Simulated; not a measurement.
# Calculations on GeH6O3

**1. Relaxation**

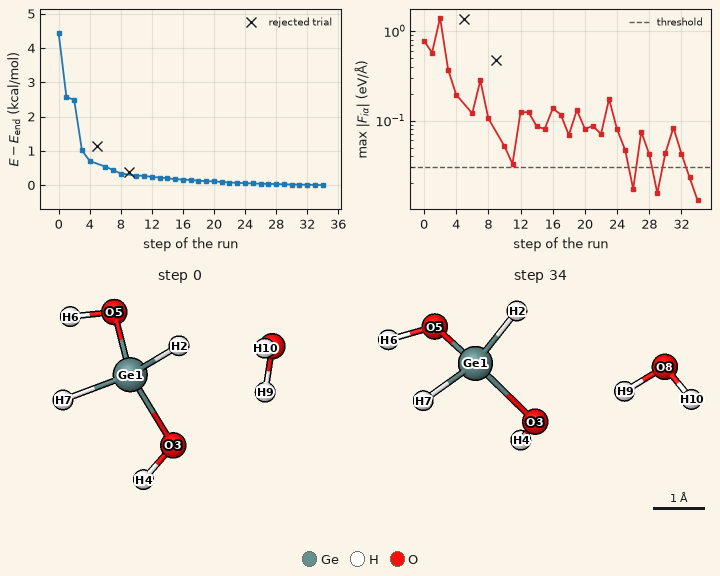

First and last geometry of a relaxation of GeH6O3, with the history of the run. A ball-and-stick model, seen face on.

The run was meant to prepare an end point of a later path (reaction) calculation, from a guessed geometry; whether the relaxed structure still is that end point isn't judged here.

Method: RKS r2SCAN-D4/def2-mTZVP.

Input file:
```yaml
crystal:
  periodic: [false, false, false]
  atoms:
    - { symbol: Ge, position_ang: [-0.215792, -0.183255, 0.114761] }
    - { symbol: H, position_ang: [-0.226113, -0.034226, 1.648974] }
    - { symbol: O, position_ang: [1.52129, -0.196259, -0.329719] }
    - { symbol: H, position_ang: [1.70215, -0.683925, -1.144222] }
    - { symbol: O, position_ang: [-1.078645, 1.20076, -0.581731] }
    - { symbol: H, position_ang: [-1.501534, 0.978426, -1.423086] }
    - { symbol: H, position_ang: [-0.842834, -1.484074, -0.425156] }
    - { symbol: O, position_ang: [1.358777, 1.931294, 1.486628] }
    - { symbol: H, position_ang: [1.995693, 1.483459, 0.905245] }
    - { symbol: H, position_ang: [1.083707, 1.217599, 2.105908] }
basis:
  gaussian: { orbitals: def2-mTZVP }
hamiltonian:
  xc: r2scan
  dispersion: d4
relax:
  f_tol: 0.03
  max_steps: 50
```

Run as
```bash
dft run input.yaml --threads 4 --pin off --max-ram 5120MiB --backend cpu --events-out ev --progress --plain --runs-dir out
```

Q: Did the run converge, and what did it change?

A: It converged. The atom that moves furthest after the best rigid fit is H10 (1.68 Å). By element the largest moves are H 1.68 Å, O 0.88 Å, Ge 0.38 Å. Some distances before and after: O8–H10 0.984 → 0.965 Å, Ge1–H2 1.541 → 1.524 Å, Ge1–O5 1.773 → 1.781 Å. Bond angles that change, for instance: O3–Ge1–O5 112.3° → 106.6°. Among other motions, groups turn about Ge1–O3 by about 60°. Over 32 accepted moves (34 points after the start) the energy falls by 4.44 kcal/mol. Largest force component: 0.78 eV/Å at the start, 0.013 eV/Å at the end. The line search rejected the trial steps at points 5, 9 of the run, counted from 0. The forces were under the threshold at step 26 (counted from 0), but the run went on from there. The run took 74 s on 4 threads of Arm Neoverse V2, on a shared host, peak memory 0.19 GiB.

```tsv
step	E − E(0), kcal/mol	largest force component, eV/Å	note
0	0.00	0.7807	
1	-1.87	0.5743	
2	-1.95	1.4058	
3	-3.42	0.3713	
4	-3.73	0.1948	
5	-3.30	1.3606	rejected
6	-3.89	0.1204	
7	-3.99	0.2816	
8	-4.10	0.1057	
9	-4.07	0.4793	rejected
10	-4.16	0.0517	
11	-4.16	0.0328	
13	-4.22	0.1242	
14	-4.24	0.0865	
15	-4.26	0.0806	
16	-4.27	0.1367	
18	-4.31	0.0689	
19	-4.32	0.1315	
20	-4.33	0.0806	
21	-4.34	0.0873	
23	-4.37	0.1741	
24	-4.38	0.0798	
25	-4.39	0.0469	
26	-4.39	0.0172	
28	-4.40	0.0419	
29	-4.41	0.0155	
30	-4.42	0.0433	
31	-4.42	0.0835	
33	-4.43	0.0232	
34	-4.44	0.0129
```

**2. Relaxation**

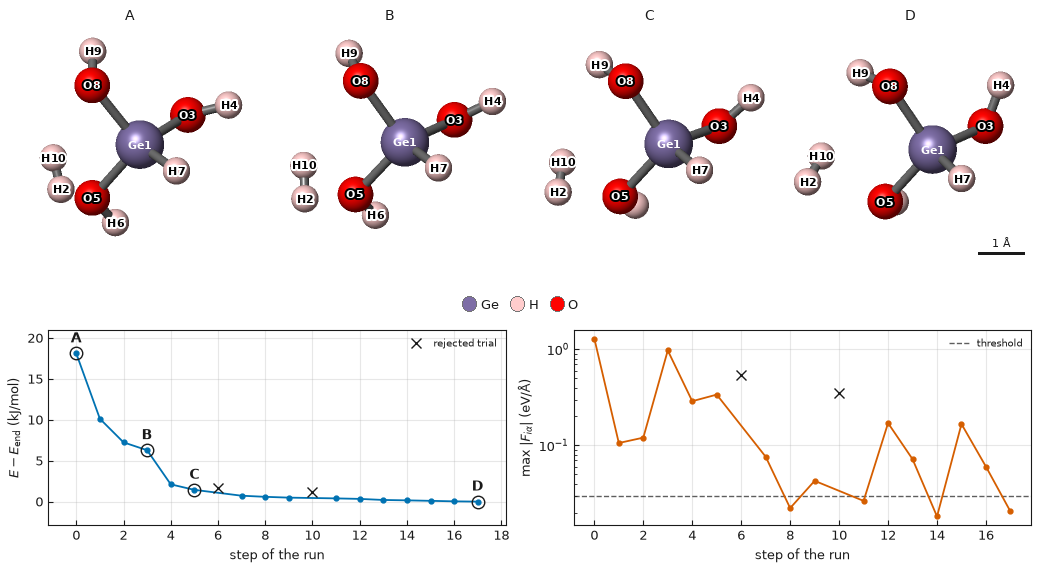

Frames of a relaxation of GeH6O3, marked on the history of the run. The picture is a ball-and-stick view, seen from a free direction.

The run was meant to prepare an end point of a later path (reaction) calculation, from a guessed geometry; whether the relaxed structure still is that end point isn't judged here.

These are results of an electronic-structure code, RKS r2SCAN-D4/def2-mTZVP, not measurements. Settings: no spin polarisation; force threshold 0.03 eV/Å; at most 50 steps.

**Describe the path.**

The energy falls by 18.1 kJ/mol in 15 accepted moves (17 points after the start). Largest force component: 1.3 eV/Å at the start, 0.021 eV/Å at the end. The line search rejected the trial steps at points 6, 10 of the run, counted from 0. The forces were under the threshold at step 8 (counted from 0), but the run went on from there. The atom that moves furthest after the best rigid fit is H2 (1.08 Å). Largest moves by element: H 1.08 Å, O 0.46 Å, Ge 0.31 Å. Among the contacts that change: H2–H10 0.709 → 0.743 Å, Ge1–H7 1.530 → 1.524 Å, Ge1–O8 1.770 → 1.775 Å. Among the angles between lasting bonds that change: O5–Ge1–O8 107.1° → 111.0°, H7–Ge1–O8 109.2° → 105.7°, O5–Ge1–H7 114.5° → 111.7°. Among other motions, groups turn about Ge1–O3 by about 65°, Ge1–O8 by about 60°, Ge1–O5 by about 50°. From step 0 to 3: H2 moves most (0.58 Å), energy −11.8 kJ/mol. From step 3 to 5: H9 moves most (0.34 Å), energy −4.84 kJ/mol. From step 5 to 17: H4 moves most (0.37 Å), energy −1.44 kJ/mol.

| step | E − E(0), kJ/mol | largest force component, eV/Å | note |
| --- | --- | --- | --- |
| 0 | 0.00 | 1.2893 |  |
| 1 | -7.98 | 0.1060 |  |
| 2 | -10.86 | 0.1205 |  |
| 3 | -11.83 | 0.9714 |  |
| 4 | -15.99 | 0.2884 |  |
| 5 | -16.67 | 0.3376 |  |
| 6 | -16.46 | 0.5357 | rejected |
| 7 | -17.38 | 0.0763 |  |
| 8 | -17.52 | 0.0223 |  |
| 9 | -17.62 | 0.0429 |  |
| 10 | -16.88 | 0.3499 | rejected |
| 11 | -17.71 | 0.0265 |  |
| 12 | -17.77 | 0.1707 |  |
| 13 | -17.90 | 0.0720 |  |
| 14 | -17.95 | 0.0183 |  |
| 15 | -18.01 | 0.1669 |  |
| 16 | -18.07 | 0.0602 |  |
| 17 | -18.11 | 0.0206 |  |

Limits of the set-up: the start holds two separate molecules, 2.2 Å apart at their closest, whose relative position is a soft coordinate.

**3. Path**

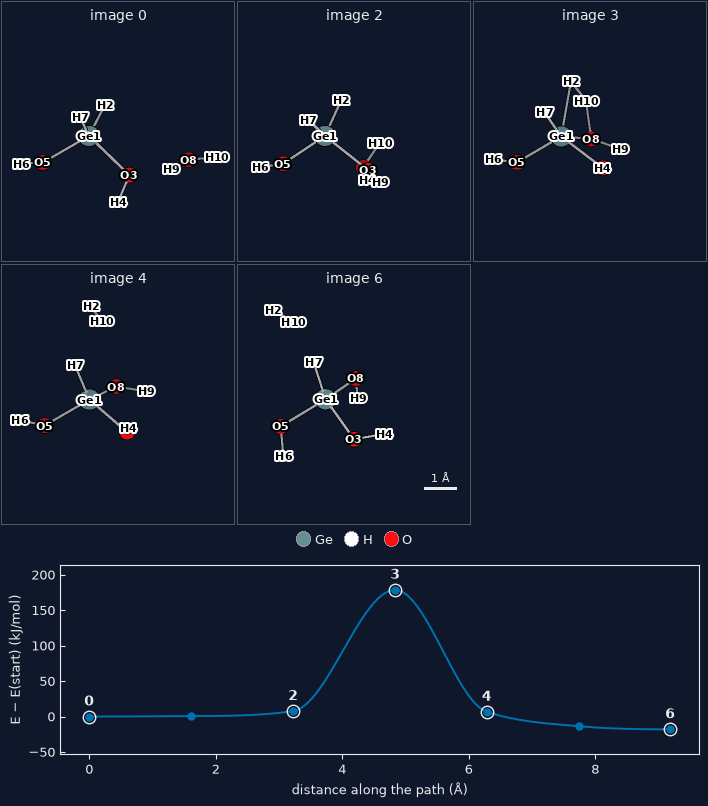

NEB run on GeH₆O₃. Images are numbered from 0 (start) to 6 (end). Style: ball-and-stick. Shown at a tilt.

Method: RKS r2SCAN-D4/def2-mTZVP. Settings: 5 movable images; climbing image; force threshold 0.05 eV/Å; iteration limit 60; starting path through a guess of the saddle point.

> What happens along the path, and what is the barrier?

The energy climbs by 178.7 kJ/mol to image 3 and then falls by 196.8 kJ/mol, so the end point sits at −18.1 kJ/mol. Breaking: Ge1–H2 (1.52 → 1.93 at the top → 3.97 Å), O8–H10 (0.97 → 1.26 at the top → 2.80 Å). Forming: Ge1–O8 (3.79 → 1.95 at the top → 1.78 Å), H2–H10 (3.94 → 1.01 at the top → 0.74 Å). The band converged in 22 iterations. The largest component of the band force went from 74 to 0.032 eV/Å. The climbing image converged on the top of the path. Its vibrational analysis gives one imaginary mode (1413i cm⁻¹), as a transition state must have.
